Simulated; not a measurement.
# States across C₄ alkane, direct metal-carbon ends, between Au electrodes

The density of states of C₄ alkane, direct metal-carbon ends, between Au electrodes, layer by layer along the current (PBE). Dotted lines bound the molecule, the dashed one is the Fermi level; the scale's end colour stands for higher values too. Spin–orbit coupling is left out.

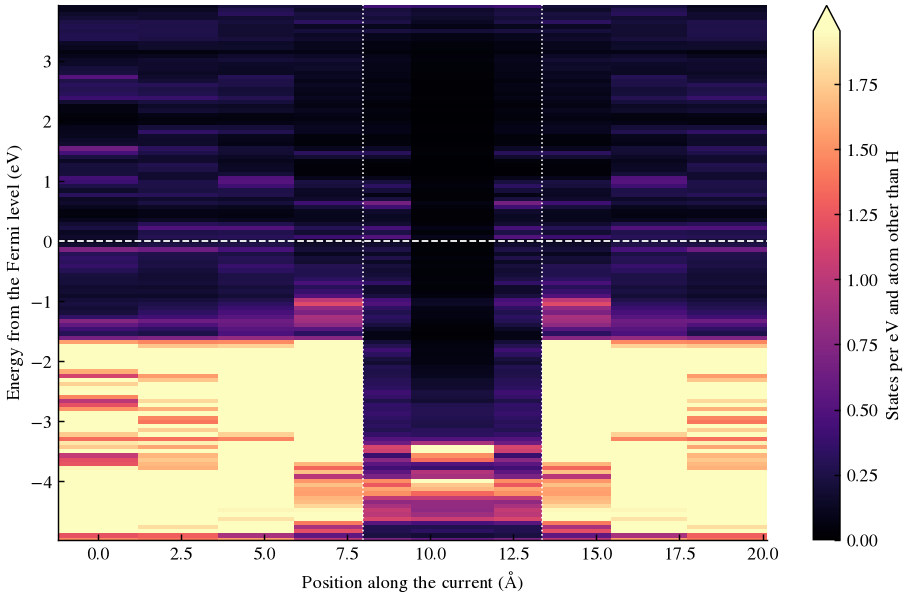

Within 0.15 eV of the Fermi level the electrodes' full layers have about 0.30 states per eV and atom. In the molecule's layers it is 0.041 to 0.26, counted for each atom other than hydrogen. How many electrons get through, the map alone doesn't tell. Semilocal functionals put a molecule's levels too close to the Fermi level, which as a rule makes such junctions conduct too well.

Values given without a source come from calculations.

Measured cost: 46 min on 16 threads of Arm Neoverse N1, shared host (SCF, transmission and DOS, PBE, H8Au47C4, 59 atoms, k-mesh 4×4×1, cutoff 420 eV).
